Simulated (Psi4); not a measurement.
# Single-point calculation of CF$_{2}$NSi

CF$_{2}$NSi, multiplicity 2, SMILES N#C[Si](F)F, computed with MP2/cc-pVTZ, UHF (Psi4 1.11).

The geometry was optimised with SVWN-RPA/6-31G*.

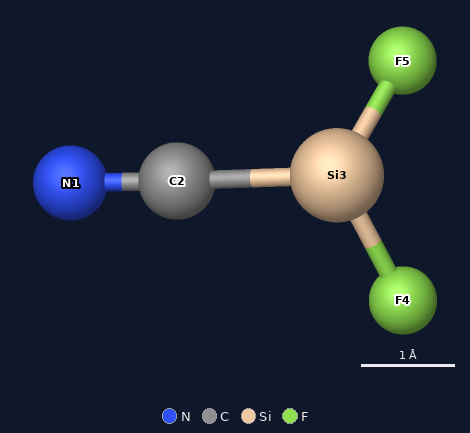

**Figure 1.** The input geometry (ball-and-stick view, seen on its broad side; atoms are numbered from 1 in the order of the input).

## Input file (job.dat)
```
memory 1600 mb

molecule molecule1 {
  0 2
  N      1.437396    -1.117051     1.370356
  C      0.737456    -0.572378     0.606973
  Si    -0.178889     0.192198    -0.782754
  F     -1.650910    -0.416908    -0.768456
  F     -0.254398     1.756456    -0.490165
  units angstrom
}

set {
  basis       cc-pVTZ
  reference   uhf
  freeze_core true
}

result, w = energy('mp2', return_wfn=True)
```

Machine: 1 thread of Intel Xeon (Granite Rapids), 64 GiB of memory available, shared host.

Run as:
```bash
psi4 job.dat job.out -n 1
```

## The program's output
```
Psi4 1.11 release

    SCF Algorithm Type (re)set to DF.

   => Loading Basis Set <=

    Name: CC-PVTZ
    Role: ORBITAL
    Keyword: BASIS

         ---------------------------------------------------------
                                   SCF
                              UHF Reference
                        1 Threads,   1525 MiB Core
         ---------------------------------------------------------

  ==> Geometry <==

    Molecular point group: c1
    Full point group: C1

    Geometry (in Angstrom), charge = 0, multiplicity = 2:

       Center              X                  Y                   Z               Mass
    ------------   -----------------  -----------------  -----------------  -----------------
         N            1.570311457702    -1.207461819311     1.580604306270    14.003074004430
         C            0.870371457702    -0.662788819311     0.817221306270    12.000000000000
         SI          -0.045973542298     0.101787180689    -0.572505693730    27.976926534650
         F           -1.517994542298    -0.507318819311    -0.558207693730    18.998403162730
         F           -0.121482542298     1.666045180689    -0.279916693730    18.998403162730

  Running in c1 symmetry.

  Rotational constants: A =      0.23602  B =      0.10107  C =      0.07538 [cm^-1]
  Rotational constants: A =   7075.78435  B =   3030.13036  C =   2259.96317 [MHz]
  Nuclear repulsion =  198.946508254262199

  Charge       = 0
  Multiplicity = 2
  Electrons    = 45
  Nalpha       = 23
  Nbeta        = 22

  ==> Algorithm <==

  SCF Algorithm Type is DF.
  DIIS enabled.
  MOM disabled.
  Fractional occupation disabled.
  Guess Type is SAD.
  Energy threshold   = 1.00e-08
  Density threshold  = 1.00e-08
  Integral threshold = 1.00e-12

  ==> Primary Basis <==

  Basis Set: CC-PVTZ
    Blend: CC-PVTZ
    Number of shells: 52
    Number of basis functions: 154
    Number of Cartesian functions: 179
    Spherical Harmonics?: true
    Max angular momentum: 3

   => Loading Basis Set <=

    Name: (CC-PVTZ AUX)
    Role: JKFIT
    Keyword: DF_BASIS_SCF

  ==> Integral Setup <==

  DFHelper Memory: AOs need 0.080 GiB; user supplied 1.118 GiB.
  SCF_SUBTYPE=INCORE selected. In-core MEM_DF algorithm will be used.
  Using in-core AOs.

  ==> MemDFJK: Density-Fitted J/K Matrices <==

    J tasked:                   Yes
    K tasked:                   Yes
    wK tasked:                   No
    Memory [MiB]:              1144
    Algorithm:                 Core
    Schwarz Cutoff:           1E-12
    Mask sparsity (%):       4.8659
    Fitting Condition:        1E-10

   => Auxiliary Basis Set <=

  Basis Set: (CC-PVTZ AUX)
    Blend: CC-PVTZ-JKFIT
    Number of shells: 137
    Number of basis functions: 437
    Number of Cartesian functions: 529
    Spherical Harmonics?: true
    Max angular momentum: 4

  Minimum eigenvalue in the overlap matrix is 1.2088888191E-03.
  Reciprocal condition number of the overlap matrix is 2.5501712214E-04.
    Using symmetric orthogonalization.

  ==> Pre-Iterations <==

  SCF Guess: Superposition of Atomic Densities via on-the-fly atomic UHF (no occupation information).

   -------------------------
    Irrep   Nso     Nmo
   -------------------------
     A        154     154
   -------------------------
    Total     154     154
   -------------------------

  ==> Iterations <==

                           Total Energy        Delta E     RMS |[F,P]|

   @DF-UHF iter SAD:  -578.87382156570811   -5.78874e+02   0.00000e+00
   @DF-UHF iter   1:  -580.17368693596518   -1.29987e+00   3.55772e-03 ADIIS/DIIS
   @DF-UHF iter   2:  -580.25772758467815   -8.40406e-02   2.85709e-03 ADIIS/DIIS
   @DF-UHF iter   3:  -580.33007416485032   -7.23466e-02   4.74915e-04 ADIIS/DIIS
   @DF-UHF iter   4:  -580.33520562162948   -5.13146e-03   2.49310e-04 ADIIS/DIIS
   @DF-UHF iter   5:  -580.33677884206941   -1.57322e-03   8.16046e-05 DIIS
   @DF-UHF iter   6:  -580.33706615945403   -2.87317e-04   3.99014e-05 DIIS
   @DF-UHF iter   7:  -580.33713915955923   -7.30001e-05   1.94542e-05 DIIS
   @DF-UHF iter   8:  -580.33716575237827   -2.65928e-05   1.05449e-05 DIIS
   @DF-UHF iter   9:  -580.33717649794607   -1.07456e-05   7.94530e-06 DIIS
   @DF-UHF iter  10:  -580.33718273034583   -6.23240e-06   7.42600e-06 DIIS
   @DF-UHF iter  11:  -580.33719328173504   -1.05514e-05   6.94007e-06 DIIS
   @DF-UHF iter  12:  -580.33720647244786   -1.31907e-05   6.56062e-06 DIIS
   @DF-UHF iter  13:  -580.33722303280115   -1.65604e-05   6.18017e-06 DIIS
   @DF-UHF iter  14:  -580.33724040990876   -1.73771e-05   5.83973e-06 DIIS
   @DF-UHF iter  15:  -580.33725968603846   -1.92761e-05   5.41498e-06 DIIS
   @DF-UHF iter  16:  -580.33728737951412   -2.76935e-05   4.55087e-06 DIIS
   @DF-UHF iter  17:  -580.33731835519120   -3.09757e-05   2.56108e-06 DIIS
   @DF-UHF iter  18:  -580.33732097698510   -2.62179e-06   1.27138e-06 DIIS
   @DF-UHF iter  19:  -580.33732206472712   -1.08774e-06   4.86890e-07 DIIS
   @DF-UHF iter  20:  -580.33732207300818   -8.28106e-09   2.65887e-07 DIIS
   @DF-UHF iter  21:  -580.33732207626190   -3.25372e-09   1.42756e-07 DIIS
   @DF-UHF iter  22:  -580.33732207827654   -2.01464e-09   7.93474e-08 DIIS
   @DF-UHF iter  23:  -580.33732207944104   -1.16449e-09   3.59886e-08 DIIS
   @DF-UHF iter  24:  -580.33732207957451   -1.33468e-10   2.03836e-08 DIIS
   @DF-UHF iter  25:  -580.33732207968797   -1.13459e-10   1.00052e-08 DIIS
   @DF-UHF iter  26:  -580.33732207969319   -5.22959e-12   5.98391e-09 DIIS
  Energy and wave function converged.

  ==> Post-Iterations <==

   @Spin Contamination Metric:   4.882083590E-02
   @S^2 Expected:                7.500000000E-01
   @S^2 Observed:                7.988208359E-01
   @S   Expected:                5.000000000E-01
   @S   Observed:                5.000000000E-01

    Orbital Energies [Eh]
    ---------------------

    Alpha Occupied:

       1A    -68.926591     2A    -26.337103     3A    -26.337018
       4A    -15.627467     5A    -11.285425     6A     -6.265604
       7A     -4.376537     8A     -4.369086     9A     -4.368883
      10A     -1.648803    11A     -1.631378    12A     -1.252663
      13A     -0.865599    14A     -0.765632    15A     -0.761068
      16A     -0.732831    17A     -0.704294    18A     -0.692684
      19A     -0.683654    20A     -0.600033    21A     -0.522513
      22A     -0.511353    23A     -0.429350

    Alpha Virtual:

      24A      0.075311    25A      0.077613    26A      0.167279
      27A      0.210074    28A      0.223180    29A      0.229641
      30A      0.300269    31A      0.362820    32A      0.387014
      33A      0.420210    34A      0.453356    35A      0.479741
      36A      0.486070    37A      0.524915    38A      0.536173
      39A      0.585858    40A      0.627713    41A      0.643126
      42A      0.666962    43A      0.730465    44A      0.736794
      45A      0.819887    46A      0.824245    47A      0.891376
      48A      0.955054    49A      1.013364    50A      1.031877
      51A      1.046241    52A      1.050251    53A      1.070207
      54A      1.113025    55A      1.146953    56A      1.184053
      57A      1.212360    58A      1.234569    59A      1.234775
      60A      1.258002    61A      1.268800    62A      1.310943
      63A      1.330355    64A      1.399066    65A      1.475122
      66A      1.527919    67A      1.545283    68A      1.564768
      69A      1.618706    70A      1.678882    71A      1.870706
      72A      1.902895    73A      1.966848    74A      1.973391
      75A      2.114778    76A      2.249959    77A      2.289984
      78A      2.301167    79A      2.343171    80A      2.370044
      81A      2.397906    82A      2.502744    83A      2.520532
      84A      2.617152    85A      2.753740    86A      2.755679
      87A      2.782624    88A      2.827017    89A      2.904435
      90A      2.936981    91A      2.978224    92A      2.982729
      93A      3.135162    94A      3.175919    95A      3.177917
      96A      3.233950    97A      3.258553    98A      3.281893
      99A      3.315446   100A      3.323668   101A      3.498923
     102A      3.581745   103A      3.606539   104A      3.687748
     105A      3.818336   106A      3.819107   107A      4.294099
     108A      4.295168   109A      4.345398   110A      4.582926
     111A      4.826115   112A      4.834008   113A      4.962298
     114A      4.964608   115A      5.146390   116A      5.189386
     117A      5.192098   118A      5.211949   119A      5.347036
     120A      5.350443   121A      5.677779   122A      5.707019
     123A      5.909933   124A      6.033121   125A      6.043044
     126A      6.089252   127A      7.171950   128A      7.330551
     129A      7.336389   130A      7.349967   131A      7.350985
     132A      7.354246   133A      7.356523   134A      7.367089
     135A      7.385151   136A      7.390484   137A      7.393063
     138A      7.411838   139A      7.422855   140A      7.446265
     141A      7.448679   142A      8.850968   143A      8.876085
     144A      8.896444   145A      8.937004   146A      9.149487
     147A      9.185489   148A      9.195765   149A      9.211941
     150A      9.295945   151A      9.352618   152A     11.596713
     153A     11.648294   154A     14.909423

    Beta Occupied:

       1A    -68.919408     2A    -26.333669     3A    -26.333587
       4A    -15.616612     5A    -11.289435     6A     -6.253613
       7A     -4.364471     8A     -4.364010     9A     -4.355211
      10A     -1.638858    11A     -1.621477    12A     -1.231358
      13A     -0.844621    14A     -0.757067    15A     -0.747087
      16A     -0.712346    17A     -0.690421    18A     -0.688046
      19A     -0.680822    20A     -0.578831    21A     -0.498555
      22A     -0.496357

    Beta Virtual:

      23A      0.005245    24A      0.097622    25A      0.115661
      26A      0.172725    27A      0.233169    28A      0.238766
      29A      0.252055    30A      0.351495    31A      0.386951
      32A      0.411336    33A      0.431380    34A      0.462650
      35A      0.479516    36A      0.479742    37A      0.545016
      38A      0.549488    39A      0.609278    40A      0.630447
      41A      0.648090    42A      0.676294    43A      0.741656
      44A      0.749071    45A      0.815681    46A      0.820738
      47A      0.903011    48A      0.961351    49A      1.027912
      50A      1.035788    51A      1.050255    52A      1.059740
      53A      1.084711    54A      1.129369    55A      1.163627
      56A      1.194566    57A      1.234097    58A      1.241892
      59A      1.248781    60A      1.268040    61A      1.288950
      62A      1.341734    63A      1.343092    64A      1.409590
      65A      1.492714    66A      1.539035    67A      1.556632
      68A      1.571335    69A      1.633127    70A      1.682926
      71A      1.876169    72A      1.909194    73A      1.978445
      74A      1.978980    75A      2.117823    76A      2.250560
      77A      2.301942    78A      2.314592    79A      2.343045
      80A      2.369089    81A      2.405678    82A      2.497668
      83A      2.530851    84A      2.619438    85A      2.759058
      86A      2.760771    87A      2.784735    88A      2.828957
      89A      2.909979    90A      2.930082    91A      2.972474
      92A      2.985128    93A      3.138116    94A      3.178789
      95A      3.179383    96A      3.233621    97A      3.258032
      98A      3.282536    99A      3.300661   100A      3.308951
     101A      3.502970   102A      3.593873   103A      3.614028
     104A      3.692036   105A      3.827295   106A      3.830320
     107A      4.309800   108A      4.310983   109A      4.351260
     110A      4.589965   111A      4.841123   112A      4.849124
     113A      4.981032   114A      4.982963   115A      5.153751
     116A      5.193967   117A      5.194384   118A      5.215360
     119A      5.359630   120A      5.360726   121A      5.683095
     122A      5.713544   123A      5.915952   124A      6.036962
     125A      6.048772   126A      6.092827   127A      7.173945
     128A      7.332539   129A      7.337969   130A      7.351632
     131A      7.353027   132A      7.355799   133A      7.358921
     134A      7.368485   135A      7.387547   136A      7.393080
     137A      7.395630   138A      7.415075   139A      7.426037
     140A      7.448074   141A      7.451291   142A      8.855436
     143A      8.879203   144A      8.900720   145A      8.941077
     146A      9.155700   147A      9.191090   148A      9.200351
     149A      9.215049   150A      9.301540   151A      9.358235
     152A     11.599669   153A     11.651392   154A     14.914494

    Final Occupation by Irrep:
              A
    DOCC [    22 ]
    SOCC [     1 ]
    NA   [    23 ]
    NB   [    22 ]

  @DF-UHF Final Energy:  -580.33732207969319

   => Energetics <=

    Nuclear Repulsion Energy =            198.9465082542621985
    One-Electron Energy =               -1199.8562322944499101
    Two-Electron Energy =                 420.5724019604946307
    Total Energy =                       -580.3373220796930809

  UHF NO Occupations:
  HONO-2 :   21  A 1.9936807
  HONO-1 :   22  A 1.9828644
  HONO-0 :   23  A 1.0000000
  LUNO+0 :   24  A 0.0171356
  LUNO+1 :   25  A 0.0063193
  LUNO+2 :   26  A 0.0004939
  LUNO+3 :   27  A 0.0002700

Computation Completed

Properties will be evaluated at   0.000000,   0.000000,   0.000000 [a0]

Properties computed using the SCF density matrix

 Multipole Moments:

 ------------------------------------------------------------------------------------
     Multipole            Electronic (a.u.)      Nuclear  (a.u.)        Total (a.u.)
 ------------------------------------------------------------------------------------

 L = 1.  Multiply by 2.5417464519 to convert [e a0] to [Debye]
 Dipole X            :         -1.6848720            1.5410444           -0.1438275
 Dipole Y            :          1.2998386           -1.0873633            0.2124753
 Dipole Z            :         -1.7334112            0.7735760           -0.9598352
 Magnitude           :                                                    0.9935370

 ------------------------------------------------------------------------------------

	total time  =          4 seconds =       0.07 minutes

  //>>>>>>>>>>>>>>>>>>>>>>>>>>>>>>>>>>>//
  //               DFMP2               //
  //<<<<<<<<<<<<<<<<<<<<<<<<<<<<<<<<<<<//

   => Loading Basis Set <=

    Name: (CC-PVTZ AUX)
    Role: RIFIT
    Keyword: DF_BASIS_MP2

	 --------------------------------------------------------
	                          DF-MP2
	      2nd-Order Density-Fitted Moller-Plesset Theory
	              UMP2 Wavefunction,   1 Threads

	 --------------------------------------------------------

	 --------------------------------------------------------
	                 NBF =   154, NAUX =   446
	 --------------------------------------------------------
	   CLASS    FOCC     OCC    AOCC    AVIR     VIR    FVIR
	   ALPHA       9      23      14     131     131       0
	    BETA       9      22      13     132     132       0
	 --------------------------------------------------------

	-----------------------------------------------------------
	 ==================> DF-MP2 Energies <====================
	-----------------------------------------------------------
	 Reference Energy          =    -580.3373220796931946 [Eh]
	 Singles Energy            =      -0.0000000000000000 [Eh]
	 Same-Spin Energy          =      -0.2427493897364829 [Eh]
	 Opposite-Spin Energy      =      -0.6776869431498512 [Eh]
	 Correlation Energy        =      -0.9204363328863341 [Eh]
	 Total Energy              =    -581.2577584125795056 [Eh]
	-----------------------------------------------------------
	 ================> DF-SCS-MP2 Energies <==================
	-----------------------------------------------------------
	 SCS Same-Spin Scale       =       0.3333333333333333 [-]
	 SCS Opposite-Spin Scale   =       1.2000000000000000 [-]
	 SCS Same-Spin Energy      =      -0.0809164632454943 [Eh]
	 SCS Opposite-Spin Energy  =      -0.8132243317798215 [Eh]
	 SCS Correlation Energy    =      -0.8941407950253157 [Eh]
	 SCS Total Energy          =    -581.2314628747185452 [Eh]
	-----------------------------------------------------------

	total time  =          1 seconds =       0.02 minutes

    Psi4 run time: 0:00:05.32
```

## Results in brief

```json
{"quantity": "outcome", "value": "converged"}
{"quantity": "total energy", "value": "−581.257758 hartree"}
{"quantity": "SCF energy", "value": "−580.337322 hartree"}
{"quantity": "MP2 energy", "value": "−581.257758 hartree"}
{"quantity": "correlation energy", "value": "−0.920436 hartree"}
{"quantity": "basis functions", "value": "154"}
{"quantity": "⟨S²⟩", "value": "0.799"}
{"quantity": "wall time", "value": "6.3 s"}
{"quantity": "peak memory", "value": "0.36 GiB"}
```
